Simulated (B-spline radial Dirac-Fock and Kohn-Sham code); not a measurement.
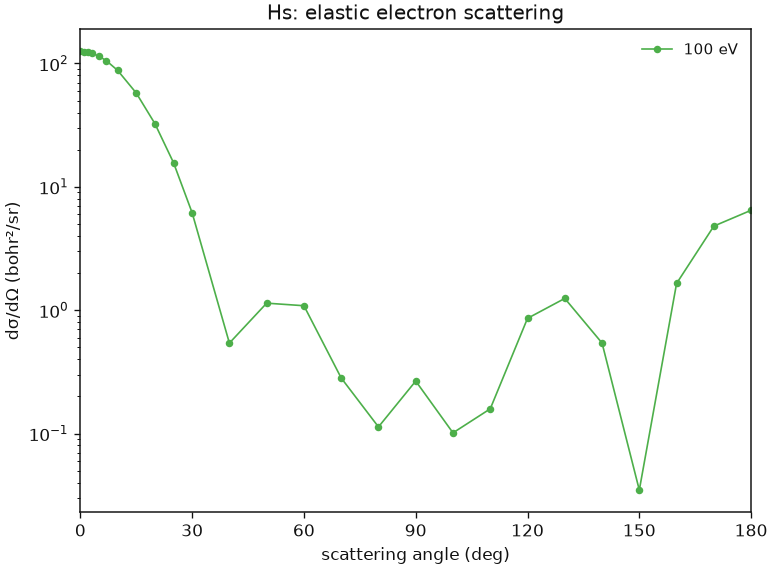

Differential cross section for elastic electron scattering against angle at 100 eV, computed at the marked angles. The figure is for atomic Hs. Level of theory: Dirac partial waves in the static Dirac–Fock field with Furness–McCarthy exchange, no polarisation or absorption; calculated with a B-spline radial atomic code.

At 100 eV the cross section is 125 bohr²/sr at 0°, 0.27 at 90° and 6.5 at 180°, with minima near 40°, 80°, 100° and 150°; the integral is 41.6 bohr². The model is rough under about 200 eV.
